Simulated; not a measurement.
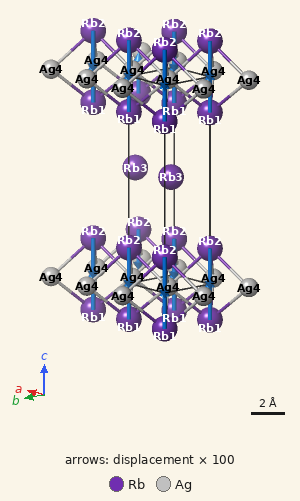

A relaxation of a crystal of Rb₃Ag (a generated structure, set up in P-6m2). The starting structure is drawn; blue arrows show the displacements (the part carried along by the change of the cell is left out), magnified 100 times.

A ball-and-stick model of the cell of the calculation, repeated 2 × 1 × 1 with one cell outlined, seen from a free direction.

Level of theory: DFT PBE, scalar-relativistic, plane waves, PAW.

The input:
```yaml
crystal:
  lattice:
    - [5.0149773937, 0.0, 0.0]
    - [-2.5074886968, 4.3430978224, 0.0]
    - [0.0, 0.0, 12.9130900337]
  atoms:
    - { symbol: Rb, position: [0.0, 0.0, 0.8279313024] }
    - { symbol: Rb, position: [0.0, 0.0, 0.1720686976] }
    - { symbol: Rb, position: [0.6666666667, 0.3333333333, 0.5] }
    - { symbol: Ag, position: [0.3333333333, 0.6666666667, 0.0] }
basis:
  ecutwfc: 420
kpoints:
  mp_grid: { grid: [12, 12, 4] }
hamiltonian:
  xc: pbe
scf:
  occupations: { method: fermi_dirac, width: 0.15 }
output:
  forces: true
  stress: true
  eigenvalues: true
relax:
  adjacent_minimum: "off"
  f_tol: 0.001
  max_steps: 60
  cell: { stress_tol: 0.01 }
```

Launched with:
```bash
dft run input.yaml --threads 1 --pin off --max-ram 2560MiB --backend cpu --events-out ev --progress --plain --runs-dir out
```

Q: Describe the change and its energy.

A: The largest moves relative to the cell, 0.026 Å, are those of Rb1 and Rb2. Rb1 goes along +c. Ag stays in place. The volume changes by +0.9 %, with a = b 5.015 → 5.024 Å (+0.2 %), c 12.913 → 12.990 Å (+0.6 %). The space group stays P-6m2 (No. 187). The energy falls by 0.6 meV per cell of the calculation in 3 accepted moves (4 points after the start). Largest force component: 0.017 eV/Å at the start, 0.00065 eV/Å at the end. Pressure: 0.01 GPa at the start and 0.00 GPa at the end. At 1 point the geometry stayed and the basis and grid were re-selected for the new cell (energy shift of 0.1 meV per cell of the calculation at most each time).

Timing: the PBE cell relaxation behind this (4 atoms in its input) needed 2.3 min of wall time on one thread of Intel Xeon Platinum 8375C (Ice Lake), with a peak memory of 0.71 GiB. The host was shared, and the program was a development build.
